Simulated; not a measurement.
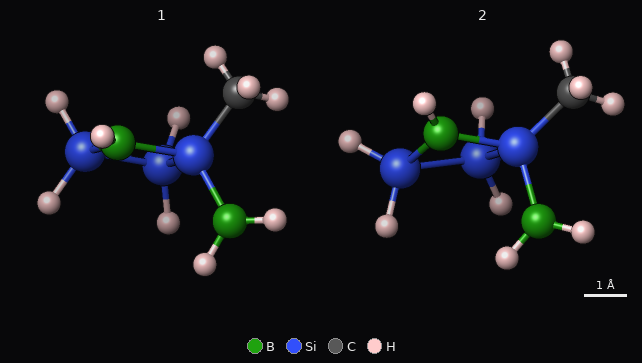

Two geometries of CH$_{10}$B$_{2}$Si$_{3}$, drawn at one scale. One is the start of a relaxation, the other its converged end. A ball-and-stick model, seen from a free direction.

The calculation used RKS B3LYP/STO-3G. Settings: no spin polarisation; force threshold 0.015 eV/Å; at most 40 steps.

**Which of the two is the end point?**

Structure 2 is the relaxed one. The run was meant to prepare an end point of a later path (torsion) calculation, from a guessed geometry; whether the relaxed structure still is that end point isn't judged here. The largest move after the best rigid fit is that of an H atom, 1.17 Å. Largest moves by element: H 1.17 Å, Si 0.44 Å, C 0.37 Å, B 0.34 Å. Near-neighbour distances that change, for instance: Si–Si 2.205 → 2.292 Å, Si–Si 2.184 → 2.267 Å, B–Si 2.043 → 1.978 Å, H–Si 1.512 → 1.449 Å. Bond angles that change, for instance: Si–B–Si 87.2° → 100.0°, H–Si–H 120.1° → 107.6°, B–Si–Si 97.9° → 85.5°. Among other motions, torsion angles change about B–Si by about 30°, Si–Si by about 25°. The energy falls by 1.078 eV in 15 accepted moves (16 points after the start). Largest force component: 3 eV/Å at the start, 0.0097 eV/Å at the end. The line search rejected the trial step at point 10 of the run, counted from 0.

Limits of the set-up: STO-3G is a minimal basis, so the numbers are rough.

The B3LYP/STO-3G relaxation behind this (16 atoms in its input) took 82 s on one thread of Arm Neoverse V1, with a peak memory of 0.14 GiB. Command: `dft run input.yaml --threads 1 --pin off --max-ram 2048MiB --backend cpu --events-out ev --progress --plain --runs-dir out`. The host was shared, and the program was a development build.
